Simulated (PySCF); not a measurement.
## CH8Ge: geometry relaxation (part 1 of 2)

System: CH8Ge.
Method: RKS PBE0-D4/def2-TZVP, density fitting (PySCF 2.14.0).

The geometry is a transition state displaced along its imaginary mode. The reaction was set up to form Ge1–C7 and H2–H6 and to break Ge1–H2 and H6–C7 (atoms counted from 1 in the order of the input); sticks are drawn by distance alone.

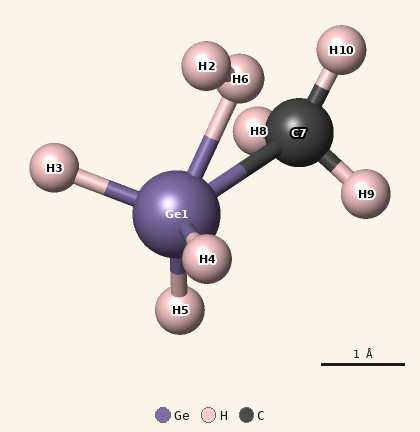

Figure 1. The starting structure (ball-and-stick view, seen at a tilt; atoms are numbered from 1 in the order of the input). Sticks mark near contacts. Bond lengths as drawn: C–Ge 2.13 Å, C–H 1.08 to 1.13 Å, Ge–H 1.51 to 1.82 Å and H–H 0.79 Å.

The input:
```python
import json, numpy as np
from pyscf import gto, scf, dft, mp, cc
EV, BOHR = 27.211386245988, 0.529177210903
mol = gto.M(atom="""
Ge -0.746992 0.271545 -0.643419
H 0.885657 1.446239 -0.390127
H -0.274213 0.350924 -2.150027
H -1.494669 1.544118 -0.252218
H -1.714910 -0.882123 -0.532655
H 0.872943 0.767464 0.022659
C 0.504946 -0.686851 0.786367
H 0.656082 -1.630277 0.289118
H -0.182475 -0.791836 1.631005
H 1.493731 -0.389202 1.239197
""", basis="def2-tzvp", charge=0, spin=0, max_memory=7225, verbose=0)
def mean_field(mol, dm=None):
    mf = dft.RKS(mol, xc="pbe0").density_fit()
    mf.conv_tol = 1e-9; mf.grids.level = 4
    mf.kernel(dm0=dm)
    if not mf.converged: mf = mf.newton().run(mf.mo_coeff, mf.mo_occ)
    assert mf.converged
    return mf
def d4(mol):
    from pyscf.dispersion.dftd4 import DFTD4Dispersion
    real = gto.M(atom=[(mol.atom_pure_symbol(i), mol.atom_coord(i)) for i in range(10)], unit='B', charge=mol.charge, spin=None, basis='def2-svp', verbose=0)
    r = DFTD4Dispersion(real, xc="pbe0", atm=True).get_dispersion(grad=True); return r["energy"], r["gradient"]
def energy_and_gradient(mol, dm=None):
    mf = mean_field(mol, dm); e, g = d4(mol)
    return mf, (mf.e_tot + e) * EV, (mf.nuc_grad_method().kernel()[:10] + g) * EV / BOHR
out = {}
# rational-function steps on a BFGS-updated Hessian; the first Hessian (eV/A^2) comes from GFN2-xTB
H = np.load("h0.npy"); x = mol.atom_coords(unit="A").ravel(); dm = old = None; trust = 0.2; steps = []
for it in range(90):
    mol.set_geom_(x.reshape(-1, 3), unit="A"); mf, e, g = energy_and_gradient(mol, dm); g = g.ravel(); dm = mf.make_rdm1()
    print(f"relax step {it + 1}: E = {e:.6f} eV, largest force component {abs(g).max():.4f} eV/A", flush=True); steps.append([e, x.reshape(-1, 3).tolist(), (-g).reshape(-1, 3).tolist()])
    if abs(g).max() < 0.008: out['converged'] = True; break
    if old is not None:
        s, z = x - old[0], g - old[1]
        if s @ z > 1e-8: H = H + np.outer(z, z) / (s @ z) - np.outer(H @ s, H @ s) / (s @ H @ s)
        trust = max(0.03, trust / 2) if e > old[2] + 1e-4 else min(0.35, trust * 1.3)
    w, V = np.linalg.eigh(H); w = np.maximum(abs(w), 0.08); f = V.T @ g; M = np.diag(np.append(w, 0.0)); M[-1, :-1] = M[:-1, -1] = f
    dx = V @ (-f / (w - np.linalg.eigvalsh(M)[0])); big = np.linalg.norm(dx.reshape(-1, 3), axis=1).max(); dx *= min(1, trust / big)
    old = (x, g, e); x = x + dx
out.update(energy=e, forces=steps[-1][2], positions=steps[-1][1], steps=steps)
out['s2'] = mf.spin_square()[0]; out['nelec'] = mol.nelec
print(f"Total energy {out['energy']:.6f} eV, <S^2> {out['s2']:.4f}")
json.dump(out, open("out.json", "w"), default=float)
```

Machine: 4 threads of Oxide Virtual Turin-like, 27 GiB of memory available, shared host.

Command:
```bash
OMP_NUM_THREADS=4 python run.py
```

Log:
```
relax step 1: E = -57674.473610 eV, largest force component 1.9540 eV/A
relax step 2: E = -57675.405611 eV, largest force component 1.5067 eV/A
relax step 3: E = -57676.125421 eV, largest force component 0.9522 eV/A
relax step 4: E = -57676.398038 eV, largest force component 2.3855 eV/A
relax step 5: E = -57676.577671 eV, largest force component 0.7408 eV/A
relax step 6: E = -57676.624881 eV, largest force component 0.7149 eV/A
relax step 7: E = -57676.614703 eV, largest force component 1.1859 eV/A
relax step 8: E = -57676.668290 eV, largest force component 0.4910 eV/A
relax step 9: E = -57676.682655 eV, largest force component 0.2029 eV/A
relax step 10: E = -57676.685587 eV, largest force component 0.3543 eV/A
relax step 11: E = -57676.692306 eV, largest force component 0.2421 eV/A
relax step 12: E = -57676.695745 eV, largest force component 0.1687 eV/A
relax step 13: E = -57676.698086 eV, largest force component 0.0707 eV/A
relax step 14: E = -57676.698983 eV, largest force component 0.0966 eV/A
relax step 15: E = -57676.699405 eV, largest force component 0.0361 eV/A
relax step 16: E = -57676.699574 eV, largest force component 0.0361 eV/A
relax step 17: E = -57676.699626 eV, largest force component 0.0208 eV/A
relax step 18: E = -57676.699675 eV, largest force component 0.0286 eV/A
relax step 19: E = -57676.699864 eV, largest force component 0.0446 eV/A
relax step 20: E = -57676.700084 eV, largest force component 0.0929 eV/A
relax step 21: E = -57676.700456 eV, largest force component 0.0441 eV/A
relax step 22: E = -57676.700809 eV, largest force component 0.0434 eV/A
relax step 23: E = -57676.701138 eV, largest force component 0.0244 eV/A
relax step 24: E = -57676.701455 eV, largest force component 0.0704 eV/A
relax step 25: E = -57676.702064 eV, largest force component 0.0589 eV/A
relax step 26: E = -57676.702324 eV, largest force component 0.0284 eV/A
relax step 27: E = -57676.702424 eV, largest force component 0.0791 eV/A
relax step 28: E = -57676.702638 eV, largest force component 0.0295 eV/A
relax step 29: E = -57676.702784 eV, largest force component 0.0195 eV/A
relax step 30: E = -57676.703032 eV, largest force component 0.0300 eV/A
relax step 31: E = -57676.703250 eV, largest force component 0.0230 eV/A
relax step 32: E = -57676.703467 eV, largest force component 0.0130 eV/A
relax step 33: E = -57676.703633 eV, largest force component 0.0320 eV/A
relax step 34: E = -57676.703750 eV, largest force component 0.0335 eV/A
relax step 35: E = -57676.703890 eV, largest force component 0.0475 eV/A
relax step 36: E = -57676.703950 eV, largest force component 0.0123 eV/A
relax step 37: E = -57676.704027 eV, largest force component 0.0091 eV/A
relax step 38: E = -57676.704120 eV, largest force component 0.0219 eV/A
relax step 39: E = -57676.704181 eV, largest force component 0.0132 eV/A
relax step 40: E = -57676.704227 eV, largest force component 0.0102 eV/A
relax step 41: E = -57676.704260 eV, largest force component 0.0115 eV/A
relax step 42: E = -57676.704287 eV, largest force component 0.0195 eV/A
relax step 43: E = -57676.704305 eV, largest force component 0.0111 eV/A
relax step 44: E = -57676.704327 eV, largest force component 0.0022 eV/A
```

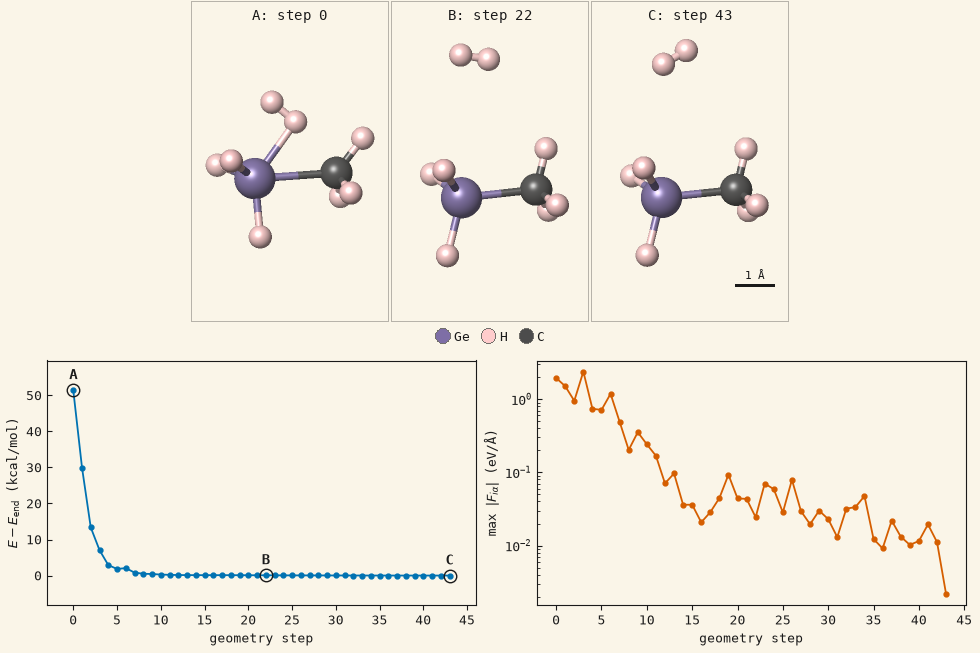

Figure 2. Frames of the relaxation (ball-and-stick view, seen at a tilt) above the curves, on which the letters mark them (the first geometry is step 0 here and step 1 in the log).

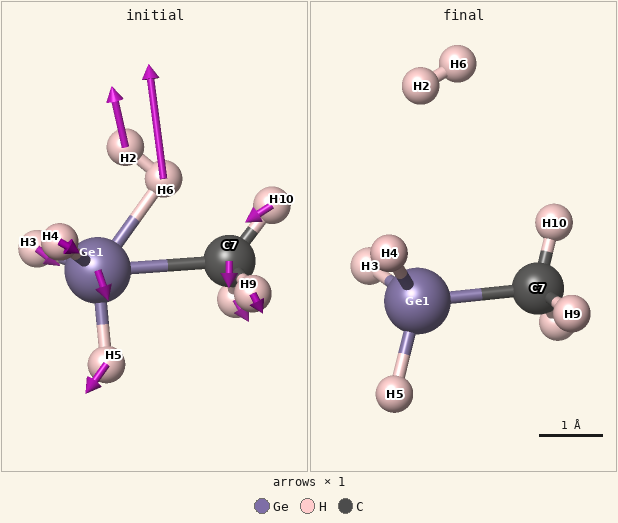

Figure 3. Before (left) and after (right) the relaxation, at one scale (ball-and-stick view, seen at a tilt). The pink arrows give the displacements, at true length. The atom that moves furthest after the best rigid fit is H6 (1.86 Å). Largest moves by element: H 1.86 Å, Ge 0.52 Å, C 0.44 Å. Among the contacts that change: Ge1–H6 1.820 → 3.860 Å, Ge1–C7 2.128 → 1.952 Å, H2–H6 0.795 → 0.746 Å, Ge1–H3 1.581 → 1.539 Å. Among the angles that change: Ge1–C7–H10 131.8° → 110.2°, H5–Ge1–C7 89.1° → 110.4°, Ge1–C7–H8 99.6° → 110.3°. After 43 geometry steps the energy has fallen by 51.4 kcal/mol. The largest force component goes from 2 to 0.0022 eV/Å. (Atoms are counted from 1 in the order of the input.)

```
Total energy -57676.704327 eV, <S^2> 0.0000
```

Trajectory as extended XYZ (Å, eV, eV/Å), 21 of the 44 frames kept, from step=1 to step=44:
```
10
Properties=species:S:1:pos:R:3:forces:R:3 step=1 energy=-57674.47361
Ge   -0.7470    0.2715   -0.6434    0.1347  -1.3902   0.1261
H     0.8857    1.4462   -0.3901    0.9575   0.9143  -0.0470
H    -0.2742    0.3509   -2.1500    0.0544  -0.0682   0.8165
H    -1.4947    1.5441   -0.2522    0.2264   0.1533   0.2434
H    -1.7149   -0.8821   -0.5327   -0.9489  -0.6281  -0.2230
H     0.8729    0.7675    0.0227    1.1747   1.9540  -0.4737
C     0.5049   -0.6869    0.7864   -0.6846  -0.2107   0.3939
H     0.6561   -1.6303    0.2891   -0.0117  -0.6796   0.0505
H    -0.1825   -0.7918    1.6310   -0.0125  -0.3418  -0.0475
H     1.4937   -0.3892    1.2392   -0.8898   0.2969  -0.8391
10
Properties=species:S:1:pos:R:3:forces:R:3 step=3 energy=-57676.12542
Ge   -0.7762    0.0902   -0.5571   -0.9189  -0.0863  -0.5092
H     1.0190    1.6776   -0.4611    0.4723   0.1265   0.2064
H    -0.2221    0.2623   -1.9881    0.1028  -0.1259   0.1557
H    -1.3972    1.4509   -0.1700    0.1232  -0.1303   0.1414
H    -1.9338   -0.9422   -0.6286   -0.0382   0.0753  -0.0749
H     1.1837    1.1045    0.0075    0.3260   0.9522  -0.4079
C     0.3885   -0.7354    0.7412    0.2555  -0.8213   0.6581
H     0.6240   -1.7273    0.3395   -0.0394   0.0107   0.1315
H    -0.2234   -0.8815    1.6366    0.0386  -0.1153  -0.0107
H     1.3374   -0.2993    1.0797   -0.3217   0.1146  -0.2907
10
Properties=species:S:1:pos:R:3:forces:R:3 step=5 energy=-57676.57767
Ge   -0.9015   -0.0141   -0.5585    0.5251  -0.2264   0.4257
H     1.2627    2.0431   -0.4550    0.1783  -0.4754   0.2725
H    -0.1876    0.1596   -1.9122   -0.0677  -0.0046   0.0316
H    -1.3891    1.3548   -0.0547   -0.0345  -0.0237  -0.0331
H    -2.0900   -0.9560   -0.7325   -0.2280  -0.0979  -0.0650
H     1.3840    1.3682   -0.1182    0.0357   0.7408  -0.3122
C     0.3209   -0.8590    0.7736   -0.3998   0.2342  -0.4354
H     0.6290   -1.8280    0.3841    0.0698  -0.0537   0.0088
H    -0.2337   -1.0161    1.6976    0.0330   0.0136   0.0795
H     1.2059   -0.2521    0.9749   -0.1118  -0.1068   0.0271
10
Properties=species:S:1:pos:R:3:forces:R:3 step=7 energy=-57676.61470
Ge   -0.9397   -0.1262   -0.5245   -0.1773   0.1990  -0.1532
H     1.4452    2.1780   -0.6048    0.0474  -0.1856   0.1776
H    -0.2590    0.0059   -1.8794    0.1570   0.0611  -0.2450
H    -1.4224    1.2446   -0.0624   -0.0351   0.2517   0.0502
H    -2.1682   -0.9891   -0.7146   -0.3719  -0.3437  -0.0194
H     1.5211    1.6108   -0.1142    0.0291   0.2949  -0.2037
C     0.2632   -0.8753    0.7718    1.1859  -0.0067   0.8081
H     0.6245   -1.8741    0.4678   -0.0995   0.4589   0.0674
H    -0.2161   -0.9833    1.7604    0.1405   0.0977  -0.3952
H     1.1531   -0.1899    0.8959   -0.8761  -0.8273  -0.0869
10
Properties=species:S:1:pos:R:3:forces:R:3 step=10 energy=-57676.68559
Ge   -0.9624   -0.0995   -0.5223   -0.3193   0.1498   0.1393
H     1.5820    2.2824   -0.5662    0.0049   0.0020   0.0016
H    -0.2664    0.0433   -1.8727    0.1030   0.0364  -0.1975
H    -1.3752    1.3075   -0.0193    0.0488  -0.1640  -0.0704
H    -2.2452   -0.9328   -0.7273    0.0530   0.0146   0.0291
H     1.7017    1.6849   -0.1359    0.0323   0.0360  -0.0064
C     0.2196   -0.9509    0.7657   -0.1860   0.0130   0.3543
H     0.5245   -1.9342    0.4233    0.0441  -0.1630  -0.0762
H    -0.2812   -1.0587    1.7357    0.0659   0.0132  -0.1946
H     1.1068   -0.3423    0.9123    0.1534   0.0622   0.0208
10
Properties=species:S:1:pos:R:3:forces:R:3 step=12 energy=-57676.69574
Ge   -0.9894   -0.1324   -0.5259    0.1222  -0.0318  -0.0531
H     1.6341    2.3932   -0.5543   -0.0083   0.0166  -0.0128
H    -0.2627    0.0462   -1.8746   -0.0174  -0.0130   0.0490
H    -1.4352    1.2520   -0.0340   -0.0328   0.0455   0.0298
H    -2.2337   -1.0005   -0.7628   -0.0584  -0.0380   0.0095
H     1.7899    1.8007   -0.1297    0.0223  -0.0013   0.0114
C     0.2002   -0.9713    0.7816    0.0877   0.1687  -0.0827
H     0.5446   -1.9367    0.4154   -0.0039  -0.0711  -0.0199
H    -0.3153   -1.1165    1.7303    0.0066   0.0130   0.0280
H     1.0754   -0.3336    0.9419   -0.1180  -0.0886   0.0407
```

Time and hardware: the PBE0-D4/def2-TZVP run behind this (10 atoms in its input) needed 3.4 min of wall time on 4 threads of virtual AMD Turin. The machine was shared, so the time is rough.
